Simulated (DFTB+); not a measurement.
## Run report: MoHSO₂F, single-point calculation

- system: MoHSO₂F
- method: GFN1-xTB, R-SCC, dispersion built in (DFTB+ 25.1)

The geometry comes from this level: GFN2-xTB.

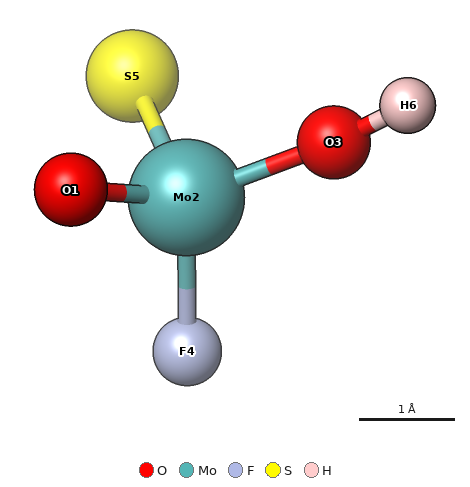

*The input geometry (ball-and-stick view, seen at a tilt; atoms are numbered from 1 in the order of the input). Sticks mark near contacts.*

Bond lengths as drawn: F–Mo 1.79 Å, H–O 0.96 Å, Mo–O 1.64 to 1.75 Å and Mo–S 2.15 Å.

## Input (dftb_in.hsd)
```
Geometry = GenFormat {
  6 C
  O Mo F S H
     1  1     -1.626020      0.265950      0.934400
     2  2     -0.393510      0.045180     -0.118850
     3  1      1.081100     -0.591940      0.563190
     4  3     -0.997230     -0.806530     -1.571940
     5  4      0.100550      1.990340     -0.885370
     6  5      1.835120     -0.902990      1.078570
}

Hamiltonian = xTB {
  Method = "GFN1-xTB"
  MaxSCCIterations = 100
  Mixer = DIIS {}
}

Options = {
  WriteResultsTag = Yes
}

InputVersion = 25.1
```

Hardware: 1 thread of Intel Xeon @ 2.50GHz (Skylake/Cascade Lake), 32 GiB of memory available, shared host.

Launch command:
```bash
dftb+ > run.log
```

## Output
```
|  DFTB+ development version (commit: a23bfb2)

Reading input file 'dftb_in.hsd'
Parser version: 14

--------------------------------------------------------------------------------

Processed input in HSD format written to 'dftb_pin.hsd'

Starting initialization...
--------------------------------------------------------------------------------
OpenMP threads:              1
Chosen random seed:          364352907
Current stacksize:           unlimited
Mode:                        Static calculation
Self consistent charges:     Yes
SCC-tolerance:                 0.100000E-04
Max. scc iterations:                    100
Shell resolved Hubbard:      Yes
Spin polarisation:           No
Nr. of up electrons:            16.000000
Nr. of down electrons:          16.000000
Periodic boundaries:         No
Electronic solver:           Relatively robust
Mixer:                       DIIS mixer
Mixing parameter:                  0.200000
Nr. of chrg. vectors to mix:              6
Max. SCC-cycles:                        100
tblite library version:      0.3.0
-> parametrization:          GFN1-xTB
-> repulsion:                Yes
-> dispersion:               Yes
-> halogen bonding:          Yes
-> electrostatics:           Yes
   -> isotropic:             Yes
   -> anisotropic:           No
   -> third-order:           Yes
Electronic temperature:              0.950045E-03 H      0.258520E-01 eV
Initial charges:             Set automatically (system chrg:   0.000E+00)
Included shells:             O:  s, p
                            Mo:  d, s, p
                             F:  s, p
                             S:  s, p, d
                             H:  s, s2
Extra options:
                             Mulliken analysis

--------------------------------------------------------------------------------

***  Geometry step: 0

 iSCC Total electronic   Diff electronic      SCC error
    1   -0.20417670E+02    0.00000000E+00    0.34348083E+01
    2   -0.12219990E+02   -0.20417670E+02    0.90073410E+01
    3   -0.19840243E+02    0.81976797E+01    0.30487499E+01
    4   -0.20648334E+02   -0.76202533E+01    0.10332891E+01
    5   -0.19946121E+02   -0.80809086E+00    0.18529478E+01
    6   -0.20927435E+02    0.70221345E+00    0.16460857E+01
    7   -0.20909049E+02   -0.98131491E+00    0.10342203E+01
    8   -0.20974312E+02    0.18386148E-01    0.11886091E+01
    9   -0.20827233E+02   -0.65262867E-01    0.23220257E+01
   10   -0.21048109E+02    0.14707941E+00    0.10306406E+01
   11   -0.21074461E+02   -0.22087626E+00    0.49601931E+00
   12   -0.21109964E+02   -0.26351496E-01    0.59656182E-01
   13   -0.21110652E+02   -0.35502983E-01    0.19373593E-01
   14   -0.21110716E+02   -0.68813497E-03    0.30013314E-02
   15   -0.21110717E+02   -0.64818349E-04    0.22696964E-02
   16   -0.21110718E+02   -0.93546716E-06    0.16602254E-02
   17   -0.21110718E+02   -0.36295965E-06    0.13872804E-03
   18   -0.21110718E+02   -0.49296451E-06    0.37798898E-04
   19   -0.21110718E+02   -0.35216559E-08    0.17197343E-04
   20   -0.21110718E+02   -0.18047075E-09    0.46099644E-06

Total Energy:                      -21.0063681113 H         -571.6124 eV
Extrapolated to 0K:                -21.0063681113 H         -571.6124 eV
Total Mermin free energy:          -21.0063681113 H         -571.6124 eV
Force related energy:              -21.0063681113 H         -571.6124 eV

--------------------------------------------------------------------------------
--------------------------------------------------------------------------------
SCC                                    +       0.02 ( 86.8%)       0.02 ( 87.0%)
--------------------------------------------------------------------------------
Missing                                +       0.00 ( 13.2%)       0.00 ( 13.0%)
Total                                  =       0.02 (100.0%)       0.02 (100.0%)
--------------------------------------------------------------------------------
```

## File detailed.out
```
Fermi distribution function

Calculation with static geometry

********************************************************************************
 iSCC Total electronic   Diff electronic      SCC error
   20   -0.21110718E+02   -0.18047075E-09    0.46099644E-06
********************************************************************************

 Total charge:     0.00000000

 Atomic gross charges (e)
 Atom           Charge
    1      -0.67940870
    2       1.78669134
    3      -0.70764031
    4      -0.44934452
    5      -0.35181819
    6       0.40152039

Nr. of electrons (up):     32.00000000
Atom populations (up)
 Atom       Population
    1       6.67940870
    2       4.21330866
    3       6.70764031
    4       7.44934452
    5       6.35181819
    6       0.59847961

l-shell populations (up)
 Atom Sh.   l       Population
    1   1   0       1.69804281
    1   2   1       4.98136589
    2   1   2       2.52954051
    2   2   0       0.62252461
    2   3   1       1.06124354
    3   1   0       1.68533435
    3   2   1       5.02230596
    4   1   0       1.80140657
    4   2   1       5.64793795
    5   1   0       1.84547987
    5   2   1       4.52197349
    5   3   2      -0.01563516
    6   1   0       0.57095294
    6   2   0       0.02752667

Orbital populations (up)
 Atom Sh.   l   m       Population  Label
    1   1   0   0       1.69804281  s
    1   2   1  -1       1.62649987  p_y
    1   2   1   0       1.68445919  p_z
    1   2   1   1       1.67040683  p_x
    2   1   2  -2       0.52323905  d_xy
    2   1   2  -1       0.39062800  d_yz
    2   1   2   0       0.53132656  d_z2
    2   1   2   1       0.54245720  d_xz
    2   1   2   2       0.54188970  d_x2-y2
    2   2   0   0       0.62252461  s
    2   3   1  -1       0.30538369  p_y
    2   3   1   0       0.38052952  p_z
    2   3   1   1       0.37533033  p_x
    3   1   0   0       1.68533435  s
    3   2   1  -1       1.75723741  p_y
    3   2   1   0       1.71093155  p_z
    3   2   1   1       1.55413699  p_x
    4   1   0   0       1.80140657  s
    4   2   1  -1       1.88299208  p_y
    4   2   1   0       1.87007370  p_z
    4   2   1   1       1.89487217  p_x
    5   1   0   0       1.84547987  s
    5   2   1  -1       1.48349287  p_y
    5   2   1   0       1.45577577  p_z
    5   2   1   1       1.58270485  p_x
    5   3   2  -2      -0.00247090  d_xy
    5   3   2  -1      -0.00102804  d_yz
    5   3   2   0      -0.00419833  d_z2
    5   3   2   1      -0.00346027  d_xz
    5   3   2   2      -0.00447761  d_x2-y2
    6   1   0   0       0.57095294  s
    6   2   0   0       0.02752667  s2

Fermi level:                        -0.3571781793 H           -9.7193 eV
Band energy:                       -19.0326144237 H         -517.9038 eV
TS:                                  0.0000000000 H            0.0000 eV
Band free energy (E-TS):           -19.0326144237 H         -517.9038 eV
Extrapolated E(0K):                -19.0326144237 H         -517.9038 eV
Input / Output electrons (q):     32.0000000000     32.0000000000

Energy H0:                         -21.3533671470 H         -581.0547 eV
Energy SCC:                          0.2426488811 H            6.6028 eV
Total Electronic energy:           -21.1107182659 H         -574.4519 eV
Repulsive energy:                    0.1065962213 H            2.9006 eV
Halogen correction energy:           0.0000000000 H            0.0000 eV
Total energy:                      -21.0063681113 H         -571.6124 eV
Extrapolated to 0:                 -21.0063681113 H         -571.6124 eV
Total Mermin free energy:          -21.0063681113 H         -571.6124 eV
Force related energy:              -21.0063681113 H         -571.6124 eV

Non-constrained calculation

SCC converged

Dipole moment:    1.98194809   -1.91686973    0.40717339 au
Dipole moment:    5.03760996   -4.87219725    1.03493160 Debye
```

## File band.out
```
 KPT            1  SPIN            1  KWEIGHT    1.0000000000000000
     1    -23.1033  2.00000
     2    -22.6805  2.00000
     3    -22.1477  2.00000
     4    -20.1026  2.00000
     5    -17.6019  2.00000
     6    -15.6846  2.00000
     7    -15.6404  2.00000
     8    -14.9298  2.00000
     9    -14.8225  2.00000
    10    -14.7542  2.00000
    11    -14.2172  2.00000
    12    -13.9255  2.00000
    13    -13.7991  2.00000
    14    -12.2692  2.00000
    15    -11.7563  2.00000
    16    -11.5172  2.00000
    17     -7.9214  0.00000
    18     -7.4232  0.00000
    19     -6.1736  0.00000
    20     -5.6725  0.00000
    21     -5.5909  0.00000
    22     -4.0406  0.00000
    23     -0.3105  0.00000
    24     -0.2887  0.00000
    25      0.1118  0.00000
    26      0.3631  0.00000
    27      0.7376  0.00000
    28      2.3562  0.00000
    29      7.7214  0.00000
    30      8.7225  0.00000
    31     10.6221  0.00000
    32     12.3692  0.00000
```

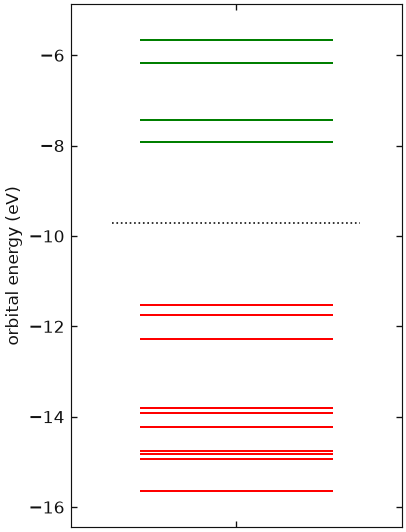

*Orbital energies near the frontier; the dotted line parts filled from empty levels, and levels within 0.02 eV of each other stand side by side.*

Highest filled −11.52 eV, lowest empty −7.92 eV, 3.60 eV apart.

## Summary

```tsv
quantity	value
outcome	converged
Mermin free energy	−21.006368 hartree
basis functions	32
HOMO	−11.52 eV
LUMO	−7.92 eV
dipole moment	7.08 D
peak memory	0.07 GiB
```

## Remarks

Settings chosen away from the usual ones: mixer.

Cost: the DFTB+ run behind this (6 atoms in its input) took 0.08 s (wall time) on one thread of Intel Xeon Platinum 8259CL (Skylake/Cascade Lake). The machine was shared with other jobs, which can slow a run.
